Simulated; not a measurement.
A series of calculations on CH4AlFO and related structures

Part 1: Relaxation

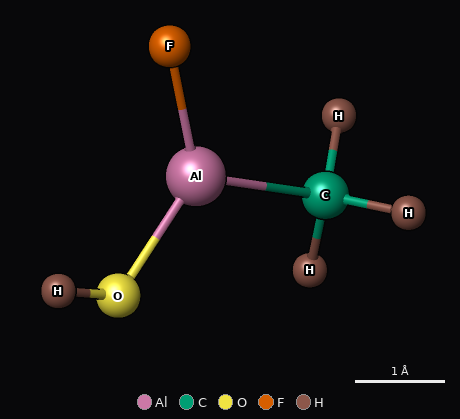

Starting structure of CH4AlFO. Style: ball-and-stick. Shown from a free direction.

It is one of the separated products of a reaction.

Method: RKS PBE0-D4/def2-TZVP.

Input
```yaml
crystal:
  periodic: [false, false, false]
  atoms:
    - {symbol: Al, position_ang: [-1.166576, 0.016982, -0.152180]}
    - {symbol: C, position_ang: [-0.298146, -0.189372, -1.863887]}
    - {symbol: O, position_ang: [-1.541527, 1.556646, 0.445535]}
    - {symbol: F, position_ang: [-1.751365, -1.298209, 0.670161]}
    - {symbol: H, position_ang: [0.282795, -1.113120, -1.913433]}
    - {symbol: H, position_ang: [0.367258, 0.651466, -2.073157]}
    - {symbol: H, position_ang: [-1.037785, -0.227219, -2.669397]}
    - {symbol: H, position_ang: [-2.041384, 1.700896, 1.247089]}
basis:
  gaussian: {orbitals: def2-TZVP}
hamiltonian: {xc: pbe0, dispersion: d4}
relax: {f_tol: 0.005, max_steps: 200}
```

Run as
```bash
dft run in.yaml --threads 8 --pin off --events-out ev --progress --plain --max-ram 19148MiB
```

Question: Predict the outcome.

Answer: The atom that moves furthest after the best rigid fit is H7 (0.35 Å). By element the largest moves are H 0.35 Å, F 0.31 Å, O 0.17 Å, Al 0.13 Å, C 0.01 Å. Among the contacts that change: Al1–O3 1.694 → 1.689 Å. Among other motions, groups turn about Al1–C2 by about 30°. The energy falls by 0.014 eV in 24 accepted moves (30 points after the start). The largest force component goes from 0.38 to 0.0031 eV/Å. The line search rejected the trial steps at points 1, 13, 14, 17, 19, 21 of the run, counted from 0. The forces were under the threshold at step 15 (counted from 0), but the run went on from there.

Final geometry:

```xyz
8

Al   -1.2759    0.0314   -0.2155
C    -0.3048   -0.1845   -1.8687
O    -1.3989    1.5392    0.5358
F    -2.0115   -1.2635    0.5031
H     0.5078   -0.9072   -1.7534
H     0.1234    0.7611   -2.2065
H    -0.9577   -0.5665   -2.6584
H    -1.8691    1.6879    1.3544
```

The end point in the same view:

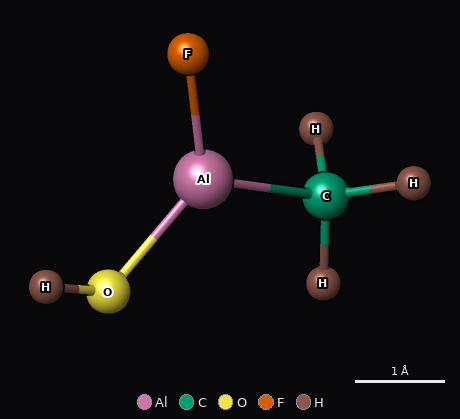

Part 2: Relaxation

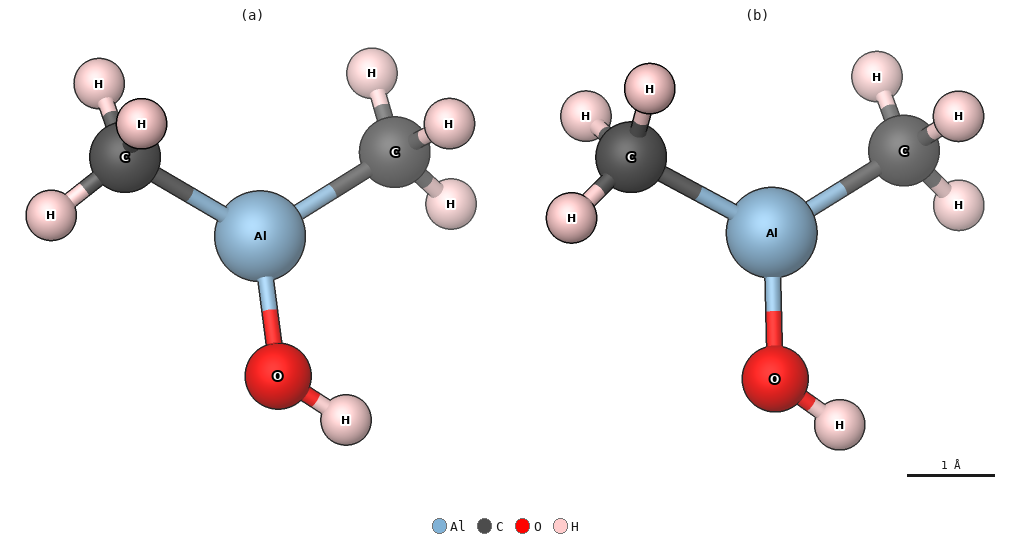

The structure of C$_{2}$H$_{7}$AlO before (left) and after (right) a relaxation, at one scale.

The picture is a ball-and-stick view, seen at a tilt.



These are results of an electronic-structure code, RKS PBE0-D4/def2-TZVP, not measurements.

Input
```yaml
crystal:
  periodic: [false, false, false]
  atoms:
    - {symbol: Al, position_ang: [-0.354109, 0.311598, -0.053618]}
    - {symbol: C, position_ang: [1.222341, 0.214153, 1.135818]}
    - {symbol: C, position_ang: [-0.254960, -0.111269, -1.950798]}
    - {symbol: O, position_ang: [-1.688787, 1.259399, 0.438475]}
    - {symbol: H, position_ang: [1.819782, 1.125346, 1.018894]}
    - {symbol: H, position_ang: [1.903688, -0.612184, 0.899366]}
    - {symbol: H, position_ang: [0.982718, 0.158183, 2.204903]}
    - {symbol: H, position_ang: [0.354141, -0.997663, -2.151465]}
    - {symbol: H, position_ang: [0.189029, 0.715511, -2.515207]}
    - {symbol: H, position_ang: [-1.248998, -0.285542, -2.372362]}
    - {symbol: H, position_ang: [-1.778371, 1.625012, 1.315589]}
basis:
  gaussian: {orbitals: def2-TZVP}
hamiltonian: {xc: pbe0, dispersion: d4}
relax: {f_tol: 0.005, max_steps: 200}
```

Command:
```bash
dft run in.yaml --threads 8 --pin off --events-out ev --progress --plain --max-ram 19148MiB
```

> Describe what moved and what it gained.

The atom that moves furthest after the best rigid fit is H9 (0.49 Å). By element the largest moves are H 0.49 Å, O 0.22 Å, Al 0.16 Å, C 0.12 Å. Some distances before and after: Al1–C2 1.977 → 1.954 Å, Al1–O4 1.709 → 1.705 Å. Among the angles between lasting bonds that change: Al1–C2–H6 113.7° → 111.6°. Among other motions, groups turn about Al1–C3 by about 35°. The energy falls by 0.072 eV in 21 accepted moves (23 points after the start). The largest force component goes from 0.74 to 0.0024 eV/Å. The line search rejected the trial steps at points 9, 15 of the run, counted from 0. Cost: 60 s on 8 threads of Intel Xeon @ 2.50GHz, on a shared host.

Part 3: Reaction

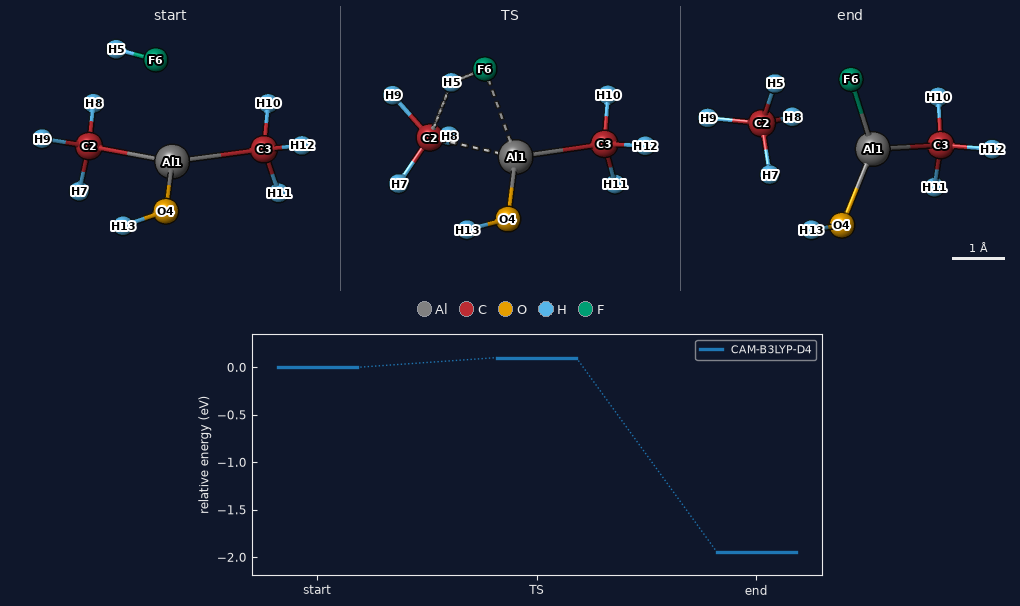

A reaction step of C₂H₈AlFO, with its energy diagram. Style: ball-and-stick. Shown from a free direction. Dashed sticks mark bonds that form or break.

Stationary points at PBE0-D4/def2-TZVP, single-point energies with CAM-B3LYP-D4 (def2-TZVPP where no basis is named). The energies are electronic, without zero-point or thermal terms, and both ends are the minima reached downhill from the saddle, with any fragments still in contact.

Question: Describe the step and its energetics.

Answer: Counted by bonded pieces, the start holds C₂H₇AlO + HF and the end holds CH₄ + CH₄AlFO. From the start over the saddle to the end, bonds form: Al1–F6 (2.18 → 1.99 → 1.66 Å), C2–H5 (2.45 → 1.66 → 1.09 Å). Bonds break: Al1–C2 (1.98 → 2.06 → 2.96 Å), H5–F6 (0.93 → 1.02 → 2.56 Å). The saddle has one imaginary mode, 338i cm⁻¹. With CAM-B3LYP-D4 the barrier is 0.10 eV from the start and 2.05 eV from the end, and the end lies 1.94 eV below the start. By Pauling bond orders of the changing bonds the saddle lies closer to the start, the higher end, as Hammond's postulate suggests.

Part 4: Reaction

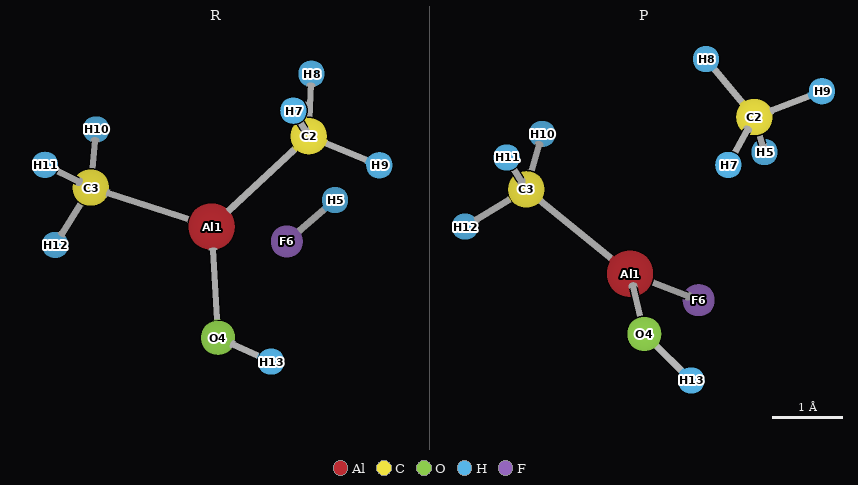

Reactant (R) and product (P) of one elementary step of C₂H₈AlFO. A ball-and-stick model, seen at a tilt.

Stationary points at PBE0-D4/def2-TZVP, single-point energies with CCSD(T)/CBS, RPA@PBE, wB97M-V, BHLYP-D4 (def2-TZVPP where no basis is named). The energies are electronic, without zero-point or thermal terms, and both ends are the minima reached downhill from the saddle, with any fragments still in contact. CCSD(T)/CBS stands for a frozen-core estimate: MP2 correlation extrapolated from def2-TZVPP and def2-QZVPP, CCSD(T) minus MP2 from the smaller set.

R:
```xyz
13

Al   -0.3508    0.3152   -0.0544
C     1.2250    0.2043    1.1348
C    -0.2569   -0.1141   -1.9504
O    -1.6750    1.2787    0.4355
H    -0.2348   -1.7508    1.3141
F    -0.9472   -1.6335    0.7263
H     1.8321    1.1087    1.0150
H     1.8974   -0.6300    0.9004
H     0.9852    0.1539    2.2041
H     0.3426   -1.0075   -2.1487
H     0.1957    0.7063   -2.5173
H    -1.2529   -0.2789   -2.3711
H    -1.7603    1.6477    1.3116
```

P:
```xyz
13

Al   -1.1656    0.0192   -0.1593
C     1.4244   -0.2227    1.2610
C    -0.2872   -0.1893   -1.8656
O    -1.5412    1.5598    0.4357
H     0.6917   -1.0305    1.3417
F    -1.7579   -1.2946    0.6599
H     0.9433    0.7538    1.1538
H     2.0828   -0.4041    0.4131
H     2.0042   -0.2068    2.1834
H     0.2922   -1.1142   -1.9114
H     0.3811    0.6501   -2.0711
H    -1.0220   -0.2260   -2.6756
H    -2.0456    1.7052    1.2342
```

**Predict the saddle point between them and the barrier.**

Counted by bonded pieces, R holds C₂H₇AlO + HF and P holds CH₄ + CH₄AlFO. From R over the saddle to P, bonds form: Al1–F6 (2.18 → 1.99 → 1.66 Å), C2–H5 (2.45 → 1.66 → 1.09 Å). Bonds break: Al1–C2 (1.98 → 2.06 → 2.96 Å), H5–F6 (0.93 → 1.02 → 2.56 Å). The saddle has one imaginary mode, 338i cm⁻¹. With CCSD(T)/CBS the barrier is 3.8 kcal/mol from R and 47.2 kcal/mol from P, and P lies 43.4 kcal/mol below R. By Pauling bond orders of the changing bonds the saddle lies closer to R, the higher end, as Hammond's postulate suggests.

```
      level  barrier from R (kcal/mol)  barrier from P (kcal/mol)  P less R (kcal/mol)
CCSD(T)/CBS                        3.8                       47.2                −43.4
    RPA@PBE                        4.0                       46.6                −42.7
    wB97M-V                        2.9                       45.6                −42.7
   BHLYP-D4                        4.6                       50.3                −45.7
```

Against CCSD(T)/CBS, RPA@PBE comes closest on the barrier from R (+0.2 kcal/mol) and wB97M-V misses most (−0.8 kcal/mol).

Saddle geometry:

```xyz
13

Al   -0.4777    0.2165   -0.0704
C     1.1630    0.0354    1.1579
C    -0.2632   -0.2192   -1.9466
O    -1.5956    1.4281    0.3467
H    -0.0420   -1.0940    1.2682
F    -0.9478   -1.4333    0.9328
H     1.2123    0.9960    1.6794
H     2.0103   -0.0304    0.4681
H     1.3949   -0.7067    1.9393
H     0.2497   -1.1740   -2.0915
H     0.3213    0.5460   -2.4671
H    -1.2309   -0.2792   -2.4517
H    -1.7941    1.7146    1.2349
```

The saddle point in the same view, with dashed sticks for the bonds that form or break:

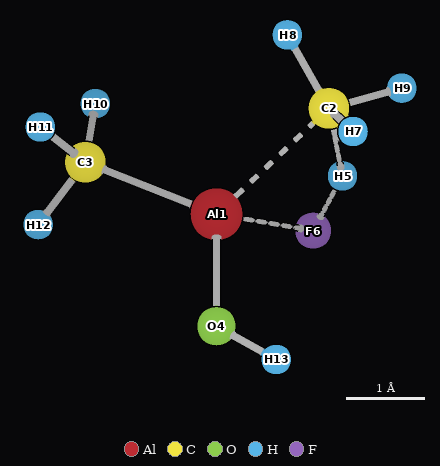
